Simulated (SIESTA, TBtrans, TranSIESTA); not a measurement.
# Green-function transport: 9 atomic layers of InP(001), P-terminated, between Au(100) leads (relaxed at zero bias, lead layers held), part 5 of 5

Wanted: T(E) and the current-voltage curve of 9 atomic layers of InP(001), P-terminated, between Au(100) leads (relaxed at zero bias, lead layers held). The current runs along the third cell vector; the first and last atoms are layers of the leads.

SIESTA 5.4.2, TranSIESTA 5.4.2 and TBtrans 5.4.2; PBE, numerical atomic orbitals (SZP), PseudoDojo norm-conserving files converted to PSML; Green functions with half-infinite leads (the session's first sound run).

So far, transmission at the Fermi level: step 5 (transmission at zero bias) 0.0447; step 11 (bias 0.6 V) 0.0435; step 12 (bias 0.8 V) 0.0446; step 15 (case bias reversed, bias -0.2 V) 0.0395; step 16 (case bias reversed, bias -0.4 V) 0.0422.

## Step 17: Self-consistent junction under bias, case bias reversed, bias -0.6 V

This step: PBE, numerical atomic orbitals (SZP), PseudoDojo norm-conserving files converted to PSML; open system by non-equilibrium Green functions (TranSIESTA 5.4.2).

The bias moves on to -0.6 V from the last converged density.

DEV.fdf reads:

```
SystemLabel DEV
NumberOfAtoms 35
NumberOfSpecies 3
%block ChemicalSpeciesLabel
  1 79 Au
  2 15 P
  3 49 In
%endblock ChemicalSpeciesLabel
LatticeConstant 1.0 Ang
%block LatticeVectors
  4.170000 0.000000 0.000000
  0.000000 4.170000 0.000000
  0.000000 0.000000 39.847819
%endblock LatticeVectors
AtomicCoordinatesFormat Ang
%block AtomicCoordinatesAndAtomicSpecies
  0.000000 0.000000 1.042500 1
  2.085000 2.085000 1.042500 1
  2.085000 0.000000 3.127500 1
  0.000000 2.085000 3.127500 1
  0.000000 0.000000 5.212500 1
  2.085000 2.085000 5.212500 1
  2.085000 0.000000 7.297500 1
  0.000000 2.085000 7.297500 1
  0.000000 -0.000000 9.315571 1
  2.085000 2.085000 9.299763 1
  2.085000 -0.000000 11.235035 1
  0.000000 2.085000 11.558880 1
  -0.000000 -0.000000 12.898629 2
  2.085000 0.000000 14.442735 3
  2.085000 2.085000 15.919687 2
  -0.000000 2.085000 17.402731 3
  -0.000000 -0.000000 18.881493 2
  2.085000 -0.000000 20.360207 3
  2.085000 2.085000 21.843383 2
  0.000000 2.085000 23.320929 3
  -0.000000 0.000000 24.866059 2
  2.085000 0.000000 26.207426 1
  -0.000000 2.085000 26.533407 1
  0.000000 0.000000 28.465724 1
  2.085000 2.085000 28.480376 1
  2.085000 0.000000 30.509265 1
  -0.000000 2.085000 30.506531 1
  0.000000 0.000000 32.550319 1
  2.085000 2.085000 32.550319 1
  2.085000 0.000000 34.635319 1
  0.000000 2.085000 34.635319 1
  0.000000 0.000000 36.720319 1
  2.085000 2.085000 36.720319 1
  2.085000 0.000000 38.805319 1
  0.000000 2.085000 38.805319 1
%endblock AtomicCoordinatesAndAtomicSpecies
XC.Functional GGA
XC.Authors PBE
PAO.BasisSize SZP
PAO.EnergyShift 0.01 Ry
PAO.SplitNorm 0.15
Mesh.Cutoff 300 Ry
ElectronicTemperature 300 K
Spin non-polarized
MaxSCFIterations 120
SCF.MustConverge true
SCF.DM.Tolerance 0.002
SCF.H.Tolerance 0.03 eV
TS.SCF.DM.Tolerance 0.0001
TS.SCF.H.Tolerance 3.675e-04 Ry
SCF.Mixer.Method Pulay
SCF.Mixer.Weight 0.05
SCF.Mixer.History 4
WriteMullikenPop 1
%block kgrid.MonkhorstPack
  6 0 0 0.0
  0 6 0 0.0
  0 0 2 0.0
%endblock kgrid.MonkhorstPack
%block TS.Elecs
  Left
  Right
%endblock TS.Elecs
%block TS.Elec.Left
  HS ELEC.TSHS
  DM-init bulk
  chemical-potential Left
  semi-inf-direction -A3
  electrode-position 1
  bulk true
  Eta 0.0001 eV
  Out-of-core true
  tbt.Out-of-core false
%endblock TS.Elec.Left
%block TS.Elec.Right
  HS ELEC.TSHS
  DM-init bulk
  chemical-potential Right
  semi-inf-direction +A3
  electrode-position end -1
  bulk true
  Eta 0.0001 eV
  Out-of-core true
  tbt.Out-of-core false
%endblock TS.Elec.Right
%block TS.ChemPots
  Left
  Right
%endblock TS.ChemPots
%block TS.ChemPot.Left
  mu V/2
  contour.eq
    begin
      C-Left
      T-Left
    end
%endblock TS.ChemPot.Left
%block TS.Contour.C-Left
  part circle
  from -130.0 eV + V/2 to -10 kT + V/2
  points 40
  method g-legendre
%endblock TS.Contour.C-Left
%block TS.Contour.T-Left
  part tail
  from prev to inf
  points 10
  method g-fermi
%endblock TS.Contour.T-Left
%block TS.ChemPot.Right
  mu -V/2
  contour.eq
    begin
      C-Right
      T-Right
    end
%endblock TS.ChemPot.Right
%block TS.Contour.C-Right
  part circle
  from -130.0 eV - V/2 to -10 kT - V/2
  points 40
  method g-legendre
%endblock TS.Contour.C-Right
%block TS.Contour.T-Right
  part tail
  from prev to inf
  points 10
  method g-fermi
%endblock TS.Contour.T-Right
TS.Elecs.Neglect.Principal true
TS.Contours.Eq.Pole 2.5 eV
%block TS.Contours.nEq
  neq
%endblock TS.Contours.nEq
%block TS.Contour.nEq.neq
  part line
  from -|V|/2 - 5 kT to |V|/2 + 5 kT
  delta 0.02 eV
  method mid-rule
%endblock TS.Contour.nEq.neq
Diag.ParallelOverK true
SaveElectrostaticPotential true
DM.UseSaveDM true
SolutionMethod transiesta
TS.Voltage -0.6 eV
TS.SCF.dQ.Converge false
TS.Contours.nEq.Eta 0.005 eV
```

The run is started by

```sh
OMP_NUM_THREADS=1 mpirun -n 4 siesta DEV.fdf > reverse.scf-0.6.out
```

Log:

```text
[...]
initatomlists: Number of atoms, orbitals, and projectors:     35   439   812
siesta: k-grid: Number of k-points = 46
ts: Voltage                                         =   -0.6000 Volts
Attempting to read DM, EDM from TSDE file... Succeeded...
InitMesh: MESH = 48 x 48 x 432 = 995328
[...]
iscf     Eharris(eV)        E_KS(eV)     FreeEng(eV)     dDmax    Ef(eV) dHmax(eV)
[...]
ts-scf:    8  -132467.258994  -132467.261463  -132467.261463  0.000117 -2.296895  0.008508
ts-q:   265.605   150.564     1.441   150.564     1.432  0.417E-01
[...]
ts-scf:   10  -132467.260402  -132467.259747  -132467.259747  0.000070 -2.296895  0.007694
ts-q:   265.605   150.564     1.441   150.564     1.432  0.418E-01
ts-scf:   11  -132467.259452  -132467.259616  -132467.259616  0.000029 -2.296895  0.003022
[...]
SCF Convergence by DM+H criterion
max |DM_out - DM_in|         :     0.0000287547
max |H_out - H_in|      (eV) :     0.0030222590
     Q(TS) - Q(dev)          :     0.0417706048
SCF cycle converged after 11 iterations
Total charge                  [Q]  :    571.04177
Excess charge                [dQ]  :  4.17706E-02
siesta:         Total = -112977.358426
siesta:         Fermi =      -2.296895
Job completed
```

Run time: 6.4 min. Hardware: 4 MPI ranks of Intel Xeon Platinum 8259CL at 2.50GHz (Skylake/Cascade Lake), shared host; peak memory 1.2 GiB.

Electrostatic, planar mean. Potential energy less that at 0 V, bias -0.6 V against z:

```csv
z (Å),"potential energy less that at 0 V, bias -0.6 V (eV)"
0,-0.300
2,-0.300
4,-0.301
6,-0.302
8,-0.300
10,-0.295
12,-0.283
14,-0.236
16,-0.151
18,-0.0323
20,0.0592
22,0.172
24,0.262
26,0.291
28,0.297
30,0.297
32,0.299
34,0.301
36,0.301
38,0.302
```

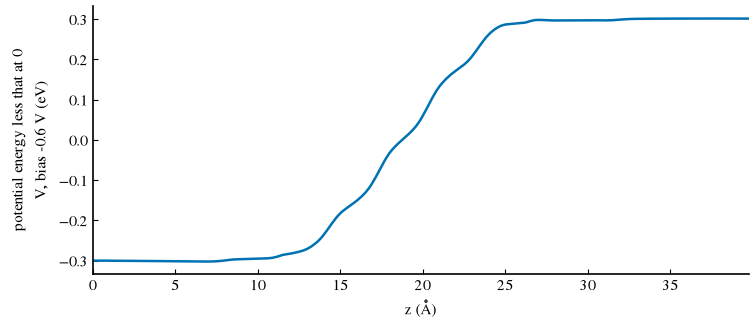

Potential energy less that at 0 V, bias -0.6 V against z.

The open region is not held to a fixed charge; it ends 0.042 electron over neutrality, which can shift levels. Between means over 1.5 Å inside either lead (below z = 11.6 and above 28.5 Å) the potential energy changes by 98.1 % of the bias.

## Step 18: Transmission and current under bias, case bias reversed, bias -0.6 V

This step: PBE, numerical atomic orbitals (SZP), PseudoDojo norm-conserving files converted to PSML; open system by non-equilibrium Green functions (TBtrans 5.4.2).

TBT.fdf reads:

```
TS.Voltage -0.6 eV
%block TBT.k
  12 0 0 0.0
  0 12 0 0.0
  0 0 1 0.0
%endblock TBT.k
%block TBT.Contour.line
  from -1.02 eV to 1.02 eV
  delta 0.04 eV
  method mid-rule
%endblock TBT.Contour.line
TBT.T.Bulk true
TBT.DOS.Gf true
TBT.T.Eig 0
TBT.Elecs.Eta 0.0001 eV
%include DEV.fdf
```

The run is started by

```sh
OMP_NUM_THREADS=1 mpirun -n 4 tbtrans TBT.fdf > reverse.tbt-0.6.out
```

Log:

```text
[set-up: chosen lines alone; mixer, timer, moment and ruler lines and repeats of a warning are left out throughout]
                           *  WELCOME TO TBtrans  *
reinit: Reading from file TBT.fdf
reinit: System Label: DEV
tbt: Number of transport k-points = 74
tbt: Electronic temperature (reference)             =  300.0000 K
tbt: Voltage                                        =   -0.6000 Volts
tbt:           >> Electrodes <<
tbt: >> Left
tbt:   Chemical shift                               =   -0.300000 eV
tbt:   Electronic temperature                       =  300.000000 K
[...]
tbt:   Electronic temperature                       =  300.000000 K
tbt:   Electrode self-energy imaginary Eta          =  0.1000E-03 eV
ts:              >> TBtrans contour <<
 Left principal cell is perfect!
 Right principal cell is perfect!
Region (19): [A]-device
  [ 9 -- 27 ]
  [ 1 -- 8 ]
  [ 9 -- 14 ]
  [ 28 -- 35 ]
  [ 21 -- 27 ]
Region (4): [TRI] device region
tbt: [memory] sum of electrode and sparse: 6.458 MB
tbt: Estimated file size of DEV.TBT.nc: 6.372 MB
[...]
Currents (ensure entire Fermi function window):
Left -> Right, V [V] / I [A]: -.600000     V / -.114278E-05 A
Left -> Right, V [V] / P [W]: -.600000     V / -.336166E-06 W
```

Wall time 3.3 min (4 MPI ranks); peak memory 0.22 GiB.

One spin; bias -0.6 V. Table of transmission by energy, zero at the mean Fermi level:

```csv
energy (eV),transmission
-1.000,0.0574
-0.880,0.0747
-0.760,0.0764
-0.640,0.0488
-0.520,0.0414
-0.400,0.0348
-0.280,0.0522
-0.200,0.0625
-0.160,0.0560
-0.040,0.0445
0.000,0.0450
0.040,0.0458
0.160,0.0446
0.280,0.0538
0.400,0.0630
0.520,0.0800
0.640,0.0909
0.760,0.101
0.880,0.119
1.000,0.146
```

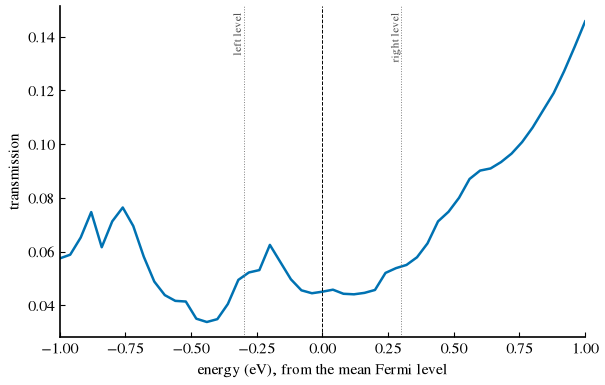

Transmission, plotted against energy.

The current is -2.29 μA for both spins, so I/V is 0.0492 G0. TBtrans prints one spin, half of that.

## Step 19: The series together

The series side by side:

```csv
bias (V),"current (A, both spins)"
-0.6,-2.29e-6
-0.4,-1.39e-6
-0.2,-6.50e-7
0.2,6.41e-7
0.4,1.35e-6
0.6,2.21e-6
0.8,3.00e-6
```

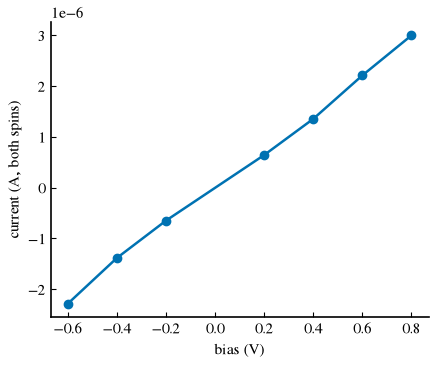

The series as plots.

The runs together. Transmission against energy, zero at the mean Fermi level:

```csv
energy (eV),-0.6,-0.4,-0.2,0.4,0.6,0.8
-1.000,0.0574,0.0650,0.0817,0.0647,0.0600,0.0568
-0.960,0.0588,0.0640,0.101,0.0634,0.0613,0.0576
-0.880,0.0747,0.0783,0.0512,0.0819,0.0717,0.0529
-0.800,0.0712,0.0564,0.0358,0.0583,0.0718,0.0731
-0.760,0.0764,0.0524,0.0363,0.0531,0.0794,0.0773
-0.600,0.0438,0.0431,0.0474,0.0433,0.0455,0.0609
-0.400,0.0348,0.0487,0.0612,0.0480,0.0335,0.0373
-0.360,0.0404,0.0492,0.0662,0.0479,0.0371,0.0390
-0.200,0.0625,0.0513,0.0414,0.0493,0.0591,0.0488
0.000,0.0450,0.0422,0.0395,0.0411,0.0435,0.0446
0.200,0.0457,0.0484,0.0477,0.0478,0.0452,0.0472
0.400,0.0630,0.0602,0.0609,0.0603,0.0632,0.0677
0.600,0.0901,0.0891,0.0882,0.0888,0.0906,0.0839
0.800,0.106,0.113,0.120,0.117,0.109,0.103
1.000,0.146,0.145,0.146,0.145,0.146,0.143
```

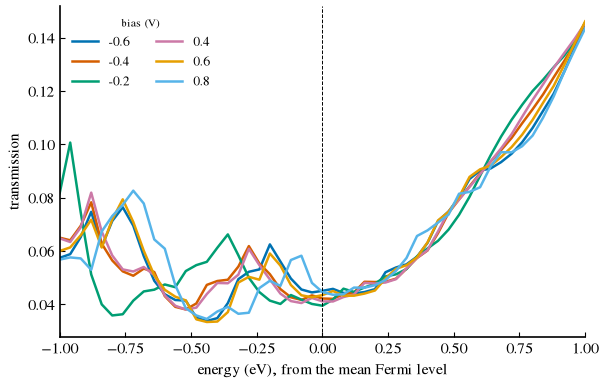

Transmission, plotted against energy.

## Step 20: The I-V curve, case bias reversed

This step: PBE, numerical atomic orbitals (SZP), PseudoDojo norm-conserving files converted to PSML; open system by non-equilibrium Green functions (SIESTA post-processed).

Table of current through one cell, both spins by bias:

```csv
bias (V),self-consistent (μA),from the zero-bias transmission (μA)
0.000,0,0
-0.200,-0.650,-0.648
-0.400,-1.39,-1.31
-0.600,-2.29,-2.05
```

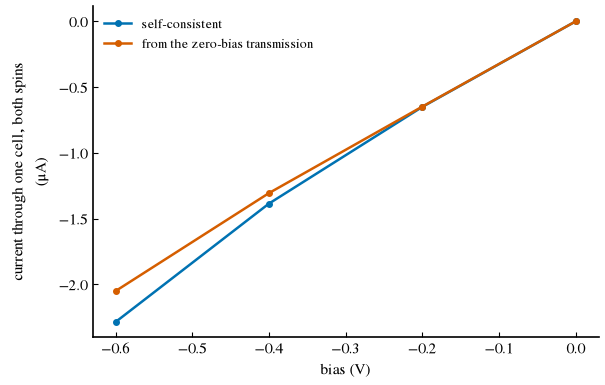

Current through one cell, both spins, plotted against bias.

## Step 21: Outcome

```yaml
conductance_first_run: 0.0427 G₀
largest_force_component_left_on_a_free_atom_in_the_relaxation_shown_at_its_settings: 0.0414 eV/Å
current_at_0p8_v_first_run: 3.00 μA
current_at_minus_0p6_v_bias_reversed: -2.29 μA
```

**Reading.** The junction conducts 0.0427 G0 at zero bias and carries 3.00 μA at 0.8 V. At ±0.6 V the two polarities differ by a factor of 1.03. The junction passes 2.3 % of what the lead's channels allow. At 0.8 V the self-consistent current is 1.0 times what the zero-bias transmission gives. At 0.6 V, 99 % of the bias drops between the leads' faces. In the case first run T(E) doesn't run one way near the Fermi level; it lies from 0.037 to 0.045 within 0.08 eV. The transverse mesh and the energy step were not refined, so the conductance is not shown to be converged. TranSIESTA warns that the electrodes have fewer than the 20 k-points along the current that it recommends. The barrier is strained to the lead's lattice, with one termination and registry; semilocal functionals give it too small a gap. Spin-orbit coupling is left out. Of the session's 23 records, 5 are not shown: repeated electrode runs and relaxations, cycles of the same form as earlier ones, some side tests of settings, or summaries that rest on unsound runs.

[Logs are printed without paths, hosts, clocks, repeated set-up lines and the standing remarks that a program may print on its own settings, such as how far it seeks lower states.]

[Hosts, paths, dates, database ids (printed as entryN), source tags and the programs' standing remarks are cut or masked in the printed files.]

[The hand estimate by Mott's formula is printed only where it lies within 25 % of the full integral.]
